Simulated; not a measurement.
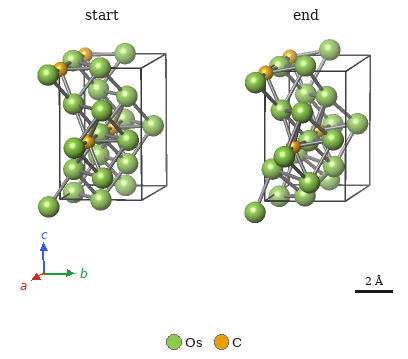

The structure of a crystal of Os4C (a generated structure, set up in P1) (coarse preliminary run) before (left) and after (right) a relaxation, at one scale.

The picture is a ball-and-stick view of the cell of the calculation, repeated 2 × 1 × 1 with one cell outlined, seen slightly off an axis.

Method: DFT PBE, scalar-relativistic, plane waves, PAW.

The input:
```yaml
crystal:
  lattice:
    - [2.5451501356, -2.5451092698, 2.5980020563]
    - [2.6162636487, 2.5710687704, -2.6431560688]
    - [-0.0191945118, 5.2110806352, 5.3360607202]
  atoms:
    - { symbol: Os, position: [0.2394171495, 0.2451616045, 0.2544126356] }
    - { symbol: Os, position: [0.7552289629, 0.7508329265, 0.7591461449] }
    - { symbol: Os, position: [0.753528102, 0.753881254, 0.2485958455] }
    - { symbol: Os, position: [0.2495166284, 0.248325887, 0.7511922605] }
    - { symbol: Os, position: [1.0114396844, 0.5033541843, 1.0003057115] }
    - { symbol: Os, position: [0.4661508177, 0.9819554432, 0.5061765051] }
    - { symbol: Os, position: [0.5051539179, 1.0166768572, -0.0023984144] }
    - { symbol: Os, position: [1.0051864608, 0.4862745852, 0.5011321824] }
    - { symbol: C, position: [0.4969135524, 0.4968317706, 0.4946584464] }
    - { symbol: C, position: [0.017464724, 0.0167054874, -0.0132213175] }
basis:
  ecutwfc: 420
kpoints:
  mp_grid: { grid: [6, 6, 4] }
hamiltonian:
  xc: pbe
scf:
  occupations: { method: gaussian, width: 0.2 }
  lower_state_search: "off"
output:
  forces: true
  stress: true
  eigenvalues: true
relax:
  adjacent_minimum: "off"
  f_tol: 0.025
  max_steps: 60
  cell: { stress_tol: 0.25 }
```

Run as
```bash
dft run input.yaml --threads 1 --pin off --max-ram 2048MiB --backend cpu --events-out ev --progress --plain --runs-dir out
```

Q: What changed between the two?

A: The run was cut off at its time limit before the relaxation converged, so the last structure is only a point on the way. The largest moves relative to the cell, 0.39 Å, are those of Os1 and Os6. Os1 goes roughly along [0 −3 1]. Largest moves by element: Os 0.39 Å, C 0.14 Å. The drawn cell changes as follows: a 4.439 → 4.529 Å (+2.0 %), b 4.521 → 4.471 Å (−1.1 %), c 7.459 → 7.318 Å (−1.9 %), α 91.3° → 90.2°, β 89.0° → 90.9°, γ 109.7° → 108.7°; the volume changes by −0.4 %. Near-neighbour distances that change, for instance: Os4–Os5 2.561 → 2.801 Å, Os3–Os7 2.680 → 2.452 Å, Os2–Os4 2.561 → 2.765 Å, Os1–Os3 2.640 → 2.829 Å. The space group stays P1 (No. 1). After 3 geometry steps the energy has fallen by 2.642 eV per cell of the calculation. The largest force component goes from 0.56 to 1.8 eV/Å. Pressure: 1.95 GPa at the start and −8.06 GPa at the end.

The PBE cell relaxation behind this (10 atoms in its input) was stopped at its time limit after 5.5 min of wall time on one thread of AMD EPYC 7B13 (Zen 3), with a peak memory of 0.88 GiB. The host was shared, so the time is rough. The program was a development build.
